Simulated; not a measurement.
# Decaying states in the gap of BaLiClF2, part 3 of 3

Aim: relax a made-up compound, BaLiClF2, and see how good a tunnel barrier it would be. It is built by putting Cl for part of the F in the BaLiF3 structure of space group Pm-3m, with the volume rescaled by atomic radii. The parent structure comes from the Materials Project.

r2SCAN DFT, plane waves, PAW files (the session's first sound run).

So far, gap on path (eV): step 3 (the bulk crystal and its band edges) 5.23.

The structure was built from a prototype and need not be the compound's stable phase.

## 5. Complex bands, plane (110), k-mesh 8×6×8

Level of this step: r2SCAN DFT, plane waves, PAW files; complex bands by layer matching along the plane's normal.

The same for the (110) plane, at (0, 0), (0, -0.5) and (0.5, 0), to see how the decay depends on direction.

The input, input.yaml:

```yaml
crystal:
  lattice:
    - [6.101027993, 0.0, 0.0]
    - [0.0, 4.443967107, 0.0]
    - [3.050513997, 0.0, 3.050513997]
  atoms:
    - { symbol: Ba, position: [0.0, 0.0, 0.0] }
    - { symbol: Li, position: [0.5, 0.5, 0.0] }
    - { symbol: F, position: [0.5, 0.5, 0.5] }
    - { symbol: F, position: [0.0, 0.5, 0.5] }
    - { symbol: Cl, position: [0.5, 0.0, 0.0] }
kpoints:
  mp_grid: { grid: [8, 6, 8] }
scf:
  occupations: { method: fixed }
hamiltonian:
  xc: r2scan
output:
  eigenvalues: true
  transmission:
    leads: [[0, 0]]
    kpoints: [[0.0, 0.0], [0.0, -0.5], [0.5, 0.0]]
    e_range: [-1.0, 6.23]
    de: 0.12
```

Launch:

```bash
> dft run input.yaml --threads 2 --pin off --max-ram 4096MiB --backend cpu --events-out ev --progress --plain --runs-dir out
```

Numbers of over 12 decimals in the logs are rounded to 6 here.

What it wrote:

```text
[...]
Crystal: 5 atoms, lattice volume = 82.708 Å³
Basis set: ecut = 500 eV, 2097 PW (Γ), exchange–correlation on 180×144×128 points (64 copies of the dense FFT grid, shifted against one another)
Bands: 22, of which v1, the nominal top of the filled ones, is band 17 counted from 1 (16 counted from 0)
Symmetry: 16 space group operations
[...]
k-points: 60 of 384
[...]
SCF iter   1: F=—  HF=-8882.711025 eV  |F-HF|=—  |Δ(HF+E_count)|=         —  Δρ=8.81e-3  dr2=7.07e-2  dr2_τ=5.98e-2  ethr=1.77e-3  ⟨swp⟩=5.4  Hψ=6058  notcnv=0  defer=165
[...]
SCF iter   6: F=-8882.799095 eV  HF=-8882.799095 eV  |F-HF|=6.96e-9  |Δ(HF+E_count)|=   1.02e-6  Δρ=9.55e-6  dr2=7.81e-8  dr2_τ=5.67e-9  ethr=2.94e-10  ⟨swp⟩=9.6  Hψ=8611  notcnv=0
SCF 1 converged in 6 iterations: F = -8882.799095 eV  dr2 = 7.81e-8
[...]
transmission: 5 of 15 steps passed
transmission: 10 of 15 steps passed
transmission: 15 of 15 steps passed
SCF converged after 6 iterations
Free energy (F): -8882.799095 eV
[...]
Internal energy: -8882.799095 eV  (E = F + TS)
E sigma→0 (E₀):  -8882.799095 eV
Fermi energy:    3.974005 eV
[...]
--- Band table (eV; the first three rows and the last of 60) ---
  k-point 0: bands = [... 13 lower, 3.1528, 3.8225, 3.8225, 3.9536, 9.2012, 10.4368, 11.4136, 11.6790, ... 1 higher]
  k-point 1: bands = [... 13 lower, 3.1729, 3.4993, 3.7941, 3.8558, 9.7551, 10.7149, 11.7487, 12.4773, ... 1 higher]
  k-point 2: bands = [... 13 lower, 3.0156, 3.2803, 3.5619, 3.7290, 11.2262, 11.2898, 12.3676, 12.5914, ... 1 higher]
  k-point 59: bands = [... 13 lower, 3.0736, 3.0986, 3.7967, 3.8116, 12.2068, 12.5928, 13.3087, 13.8532, ... 1 higher]
--- Transmission ---
  basis      : 283 plane waves across, 5 finite elements along
  points     : 3, as listed
[...]
crystal 0  : Ba1Li1Cl1F2, at the sites [0, 0], period 3.0505 Å: whole cells are its period
[...]
channels       : 0.000000e0 a spin
[...]
slowest decay  : 0.3496 /Å at (0.0000, 0.0000)
```

Elapsed: 24 s, on 2 threads of AMD EPYC 9R45, shared host; peak memory 1.1 GiB.

Numbers from this step:

```
decay constant at the filling level, zone centre          : 0.3496 Å⁻¹
decay constant at the filling level, slowest listed point : 0.3496 Å⁻¹
```

K parallel (0, 0); values up to 1.5 1/Å, a degenerate pair printed once or twice; energies at which all values exceed this have no row. Im kz of the slowest decaying states against energy, zero at the highest filled level on the SCF mesh:

```csv
energy (eV),decay 1 (Å⁻¹),decay 2 (Å⁻¹),decay 3 (Å⁻¹),decay 4 (Å⁻¹)
-1.000,0.459,0.753,0.801,1.09
-0.520,0.153,0.225,0.244,0.530
-0.040,0.129,0.296,0.343,0.365
0.440,0.254,0.338,0.446,0.484
1.040,0.309,0.370,0.515,0.554
1.520,0.331,0.387,0.549,0.551
2.000,0.344,0.399,0.531,0.574
2.480,0.349,0.406,0.505,0.587
2.960,0.349,0.409,0.470,0.591
3.440,0.345,0.408,0.426,0.586
4.040,0.334,0.356,0.403,0.567
4.520,0.279,0.320,0.395,0.540
5.000,0.161,0.301,0.385,0.500
5.480,0.275,0.370,0.441,0.603
5.960,0.236,0.352,0.354,0.563
```

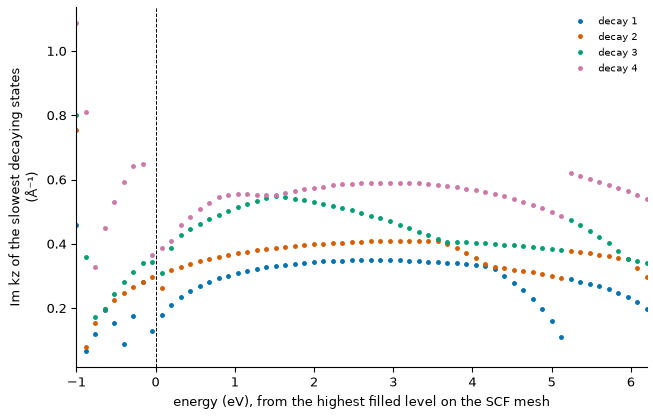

Im kz of the slowest decaying states, plotted against energy.

K parallel (0, -0.5); values up to 1.5 1/Å, a degenerate pair printed once or twice; energies at which all values exceed this have no row. Table of Im kz of the slowest decaying states by energy, zero at the highest filled level on the SCF mesh:

```csv
energy (eV),decay 1 (Å⁻¹),decay 2 (Å⁻¹),decay 3 (Å⁻¹),decay 4 (Å⁻¹)
-1.00,0.0450,0.0465,0.186,0.325
-0.04,0.0502,0.109,0.275,0.333
1.04,0.330,0.369,0.486,0.556
2.00,0.376,0.381,0.555,0.602
2.96,0.379,0.393,0.577,0.586
4.04,0.360,0.391,0.529,0.558
5.00,0.328,0.375,0.437,0.445
5.96,0.191,0.278,0.309,0.345
```

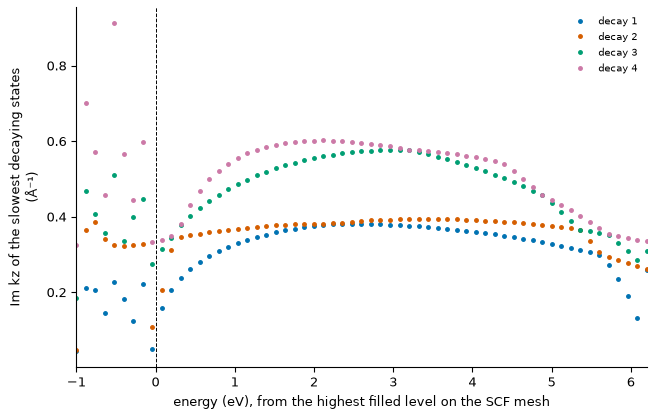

Im kz of the slowest decaying states, plotted against energy.

K parallel (0.5, 0); values up to 1.5 1/Å, a degenerate pair printed once or twice; energies at which all values exceed this have no row. The Im kz of the slowest decaying states by energy, zero at the highest filled level on the SCF mesh:

```csv
energy (eV),decay 1 (Å⁻¹),decay 2 (Å⁻¹),decay 3 (Å⁻¹),decay 4 (Å⁻¹)
-1.00,0.186,0.379,0.782,0.963
-0.04,0.211,0.370,0.586,0.835
1.04,0.344,0.557,0.746,0.888
2.00,0.373,0.634,0.718,0.927
2.96,0.380,0.674,0.935,1.25
4.04,0.368,0.612,0.678,0.920
5.00,0.342,0.532,0.658,0.890
5.96,0.296,0.420,0.605,0.697
```

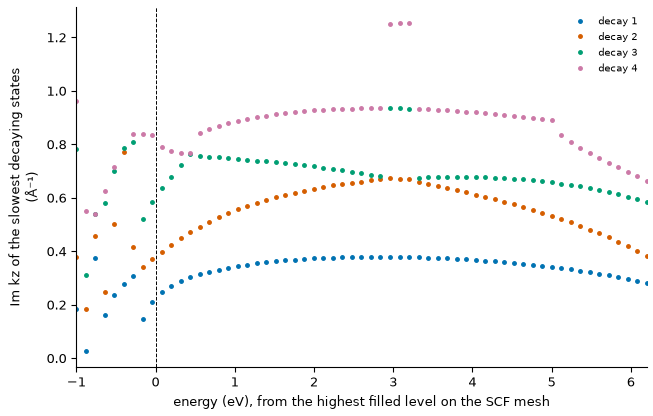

Im kz of the slowest decaying states, plotted against energy.

At the listed wavevectors the last open channel is at -0.04 eV and the next at +5.24 eV on the grid. At +2.60 eV, the grid energy nearest the filling level (the middle of the gap on the SCF mesh), the slowest state at the listed wavevectors decays with κ = 0.350 Å⁻¹, its amplitude falling by e over 2.9 Å; the first such run, plane (100), gave 0.436 Å⁻¹.

## 6. Band edges at another level, cutoff 420 eV

This step: LDA DFT, plane waves, PAW files.

The edges again with LDA, at the same atoms. Against that run the cutoff is 420 eV against 500.

The input, input.yaml:

```yaml
crystal:
  lattice:
    - [4.3140782663, 0.0, 0.0]
    - [0.0, 4.4439671074, 0.0]
    - [0.0, 0.0, 4.3140782663]
  atoms:
    - { symbol: Ba, position: [0.0, 0.0, 0.0] }
    - { symbol: Li, position: [0.5, 0.5, 0.5] }
    - { symbol: F, position: [0.0, 0.5, 0.5] }
    - { symbol: F, position: [0.5, 0.5, 0.0] }
    - { symbol: Cl, position: [0.5, 0.0, 0.5] }
kpoints:
  mp_grid: { grid: [6, 6, 6] }
  band_path: { path: [VBM, CBM], npoints: 30 }
scf:
  occupations: { method: fixed }
hamiltonian:
  xc: lda
output:
  eigenvalues: true
```

What it wrote:

```text
[...]
Crystal: 5 atoms, lattice volume = 82.708 Å³
Basis set: ecut = 420 eV, 1615 PW (Γ)
Bands: 22, of which v1, the nominal top of the filled ones, is band 17 counted from 1 (16 counted from 0)
Symmetry: 16 space group operations
[...]
k-points: 40 of 216
[...]
SCF iter   1: F=—  HF=-8622.062574 eV  |F-HF|=—  |Δ(HF+E_count)|=         —  Δρ=1.40e-2  dr2=1.22e-1  ethr=1.77e-3  ⟨swp⟩=4.9  Hψ=3799  notcnv=0  defer=110
[...]
SCF iter   7: F=-8622.023841 eV  HF=-8622.023841 eV  |F-HF|=3.03e-9  |Δ(HF+E_count)|=   1.04e-7  Δρ=2.79e-6  dr2=9.44e-9  ethr=2.94e-10  ⟨swp⟩=10.4  Hψ=5392  notcnv=0
SCF 1 converged in 7 iterations: F = -8622.023841 eV  dr2 = 9.44e-9
[...]
SCF converged after 7 iterations
Free energy (F): -8622.023841 eV
[...]
Internal energy: -8622.023841 eV  (E = F + TS)
E sigma→0 (E₀):  -8622.023841 eV
Fermi energy:    4.097224 eV
[...]
--- Band table (eV; the first three rows and the last of 40) ---
  k-point 0: bands = [... 13 lower, 3.2474, 3.9271, 3.9271, 4.0434, 8.5521, 9.7188, 10.5550, 10.7610, ... 1 higher]
  k-point 1: bands = [... 13 lower, 3.1692, 3.6463, 3.8296, 3.9611, 9.0433, 9.9836, 11.2414, 11.3800, ... 1 higher]
  k-point 2: bands = [... 13 lower, 3.1204, 3.1854, 3.6365, 3.7813, 10.3046, 10.6064, 12.1554, 12.5497, ... 1 higher]
  k-point 39: bands = [... 13 lower, 3.7340, 4.0304, 4.0304, 4.0972, 9.9308, 9.9308, 11.7034, 12.7129, ... 1 higher]
```

Run time: 1.9 s. Hardware: 2 threads; peak memory 0.43 GiB.

Numbers from this step:

```yaml
free_energy: -8622.0238 eV
fermi_energy: 4.097 eV
gap_on_the_k_mesh: 4.455 eV
gap_on_path: 4.455 eV, by band count; negative where bands overlap
direct_gap_on_path: 4.509 eV
```

The electronic bands at the labelled points (eV, zero at the Fermi level (highest filled level under fixed occupations); v1 is the highest filled band, c1 the lowest empty one):

```csv
point,v4,v3,v2,v1,c1,c2,c3,c4
VBM,-0.36,-0.07,-0.07,0.00,5.83,5.83,7.61,8.62
CBM,-0.85,-0.17,-0.17,-0.05,4.45,5.62,6.46,6.66
```

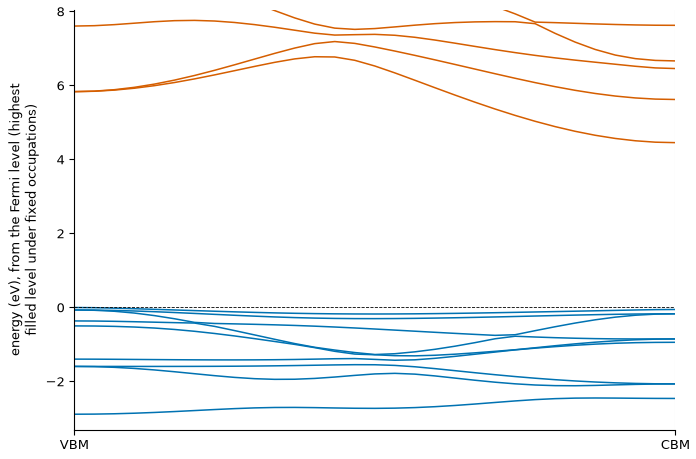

Electronic bands along the path; lines of filled and empty bands in two colours.

The searched edges give 4.45 eV, as on the mesh.

For the gap on path, step 3 gave 5.23 eV; this run, with LDA and cutoff 420 eV, gives 4.45 eV.

## 7. Complex bands at another level, cutoff 420 eV

This step: LDA DFT, plane waves, PAW files; complex bands by layer matching along the plane's normal.

The complex bands at that level, over its own gap, at (0, 0) and (-0.5, -0.5).

The input, input.yaml:

```yaml
crystal:
  lattice:
    - [4.314078266, 0.0, 0.0]
    - [0.0, 4.443967107, 0.0]
    - [0.0, 0.0, 4.314078266]
  atoms:
    - { symbol: Ba, position: [0.0, 0.0, 0.0] }
    - { symbol: Li, position: [0.5, 0.5, 0.5] }
    - { symbol: F, position: [0.0, 0.5, 0.5] }
    - { symbol: F, position: [0.5, 0.5, 0.0] }
    - { symbol: Cl, position: [0.5, 0.0, 0.5] }
kpoints:
  mp_grid: { grid: [6, 6, 6] }
scf:
  occupations: { method: fixed }
hamiltonian:
  xc: lda
output:
  eigenvalues: true
  transmission:
    leads: [[0, 0]]
    kpoints: [[0.0, 0.0], [-0.5, -0.5]]
    e_range: [-1.0, 5.45]
    de: 0.16
```

What it wrote:

```text
[...]
Crystal: 5 atoms, lattice volume = 82.708 Å³
Basis set: ecut = 420 eV, 1615 PW (Γ)
Bands: 22, of which v1, the nominal top of the filled ones, is band 17 counted from 1 (16 counted from 0)
Symmetry: 16 space group operations
[...]
k-points: 40 of 216
[...]
SCF iter   1: F=—  HF=-8622.062574 eV  |F-HF|=—  |Δ(HF+E_count)|=         —  Δρ=1.40e-2  dr2=1.22e-1  ethr=1.77e-3  ⟨swp⟩=4.9  Hψ=3799  notcnv=0  defer=110
[...]
SCF iter   7: F=-8622.023841 eV  HF=-8622.023841 eV  |F-HF|=3.04e-9  |Δ(HF+E_count)|=   1.04e-7  Δρ=2.79e-6  dr2=9.45e-9  ethr=2.94e-10  ⟨swp⟩=10.4  Hψ=5392  notcnv=0
SCF 1 converged in 7 iterations: F = -8622.023841 eV  dr2 = 9.45e-9
[...]
transmission: 6 of 12 steps passed
transmission: 12 of 12 steps passed
SCF converged after 7 iterations
Free energy (F): -8622.023841 eV
[...]
Internal energy: -8622.023841 eV  (E = F + TS)
E sigma→0 (E₀):  -8622.023841 eV
Fermi energy:    4.097224 eV
[...]
--- Band table (eV; the first three rows and the last of 40) ---
  k-point 0: bands = [... 13 lower, 3.2474, 3.9271, 3.9271, 4.0434, 8.5521, 9.7188, 10.5550, 10.7610, ... 1 higher]
  k-point 1: bands = [... 13 lower, 3.1692, 3.6463, 3.8296, 3.9611, 9.0433, 9.9836, 11.2414, 11.3800, ... 1 higher]
  k-point 2: bands = [... 13 lower, 3.1204, 3.1854, 3.6365, 3.7813, 10.3046, 10.6064, 12.1554, 12.5497, ... 1 higher]
  k-point 39: bands = [... 13 lower, 3.7340, 4.0304, 4.0304, 4.0972, 9.9308, 9.9308, 11.7034, 12.7129, ... 1 higher]
--- Transmission ---
  basis      : 173 plane waves across, 6 finite elements along
  points     : 2, as listed
[...]
channels       : 0.000000e0 a spin
[...]
slowest decay  : 0.3930 /Å at (0.0000, 0.0000)
```

It took 4.3 s on 2 threads; peak memory 0.61 GiB.

This step gave:

```
level to which the leads are filled                       : 2.227 eV from the Fermi level
decay constant at the filling level, zone centre          : 0.3930 Å⁻¹
decay constant at the filling level, slowest listed point : 0.393 Å⁻¹
```

K parallel (0, 0); values up to 1.5 1/Å, a degenerate pair printed once or twice; energies at which all values exceed this have no row. Im kz of the slowest decaying states against energy, zero at the highest filled level on the SCF mesh:

```csv
energy (eV),decay 1 (Å⁻¹),decay 2 (Å⁻¹),decay 3 (Å⁻¹),decay 4 (Å⁻¹)
-1.00,0.118,0.241,0.732,0.928
-0.04,0.0975,0.147,0.238,0.457
0.92,0.341,0.436,0.535,0.569
2.04,0.392,0.469,0.500,0.634
3.00,0.370,0.430,0.459,0.591
3.96,0.234,0.380,0.424,0.508
4.92,0.315,0.361,0.361,0.579
```

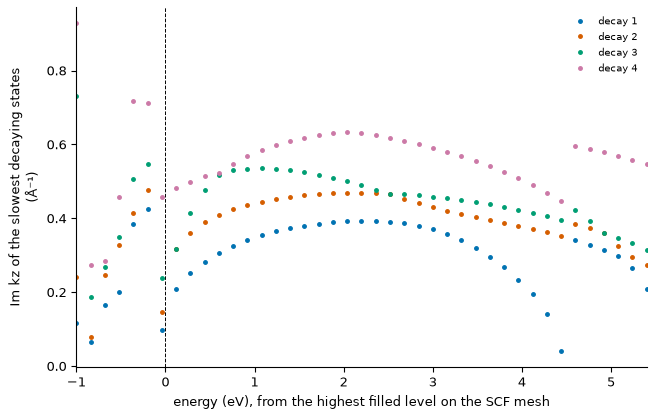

Im kz of the slowest decaying states against energy.

K parallel (-0.5, -0.5); values up to 1.5 1/Å, a degenerate pair printed once or twice; energies at which all values exceed this have no row. Im kz of the slowest decaying states against energy, zero at the highest filled level on the SCF mesh:

```csv
energy (eV),decay 1 (Å⁻¹),decay 2 (Å⁻¹),decay 3 (Å⁻¹),decay 4 (Å⁻¹)
-1.000,0.0862,0.104,0.325,0.886
-0.520,0.466,0.787,1.02,1.04
-0.040,0.0745,0.151,0.340,0.807
0.440,0.294,0.338,0.406,0.474
0.920,0.380,0.422,0.466,0.536
1.560,0.447,0.479,0.512,0.572
2.040,0.478,0.500,0.536,0.577
2.520,0.497,0.507,0.553,0.569
3.000,0.503,0.507,0.550,0.566
3.480,0.487,0.509,0.520,0.574
3.960,0.459,0.479,0.504,0.578
4.440,0.416,0.425,0.492,0.578
4.920,0.353,0.354,0.472,0.573
```

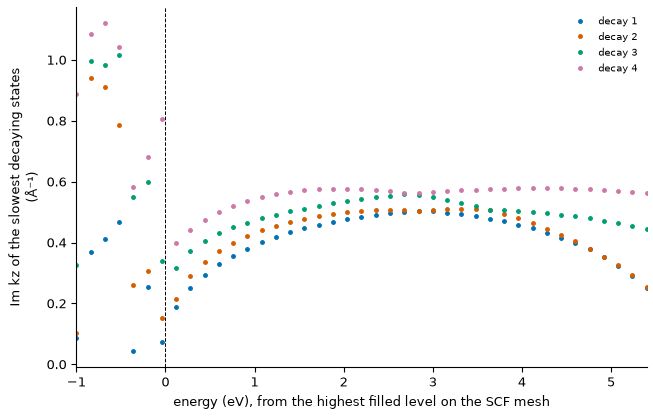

Im kz of the slowest decaying states, plotted against energy.

At the listed wavevectors the last open channel is at -0.04 eV and the next at +4.60 eV on the grid. At +2.20 eV, the grid energy nearest the filling level (the middle of the gap on the SCF mesh), the slowest state at the listed wavevectors decays with κ = 0.393 Å⁻¹, its amplitude falling by e over 2.5 Å; the first such run, plane (100), gave 0.436 Å⁻¹ over as many of its listed wavevectors.

## 8. A check of the settings

This step: r2SCAN DFT, plane waves, PAW files; complex bands by layer matching along the plane's normal; changed: output.transmission.temperature = 0, scf.max_iter = 50.

This run repeats an earlier one, its twin (the complex run, plane (100)), with two settings changed (scf.max_iter, output.transmission.temperature; files written aside). The setting was drawn as a possible misstep, on purpose. Where the input is shown as a difference, that is against the step before, not the twin.

input.yaml, the sections that differ from step 7:

```yaml
scf:
  occupations: { method: fixed }
  max_iter: 50
hamiltonian:
  xc: r2scan
output:
  eigenvalues: true
  transmission:
    leads: [[0, 0]]
    kpoints: [[0.0, 0.0], [-0.5, -0.5], [0.5, 0.0]]
    e_range: [-1.0, 6.23]
    de: 0.18
    temperature: 0
# crystal, kpoints: as in step 7
```

What it wrote:

```text
Error: invalid value for `output.transmission.temperature`: must be finite and ≥ 1.2; got 0 K
```

Elapsed: 0.09 s, on 2 threads; peak memory 0.11 GiB.

The program refused the input before any cycle.

The program's message: “Error: invalid value for `output.transmission.temperature`: must be finite and ≥ 1.2; got 0 K”

The change that led to it: output.transmission.temperature = 0.

## 9. Outcome

```
band gap                                         : 5.23 eV
least decay constant at mid-gap, normal to (100) : 0.436 Å⁻¹
least decay constant at mid-gap, normal to (110) : 0.350 Å⁻¹
least decay constant, LDA                        : 0.393 Å⁻¹
```

What this shows: With r2SCAN, the slowest decay at the wavevectors tried is κ = 0.350 Å⁻¹, normal to (110). Through such a film the transmission near mid-gap falls as exp(−2κd), a factor of ten every 3.3 Å. The decay depends on direction: 1.2 times faster normal to (100). A free electron under a barrier of half the gap would need a mass of 0.18 mₑ to decay at this rate. With LDA the gap goes from 5.23 to 4.45 eV and the decay constant, over the first 2 listed wavevectors, from 0.436 to 0.393 Å⁻¹. The compound is made up by substitution; its stability against other phases and against distortions of the cell's symmetry was not tested. r2SCAN still narrows gaps, if less than LDA and GGA do, so real decay constants are likely larger.

[Logs are printed without paths, hosts, clocks, repeated set-up lines and the standing remarks that a program may print on its own settings, such as how far it seeks lower states.]

[Hosts, paths, dates, database ids (printed as entryN), source tags and the programs' standing remarks are cut or masked in the printed files.]

[New means built here by substitution; the compound itself may be known and measured.]
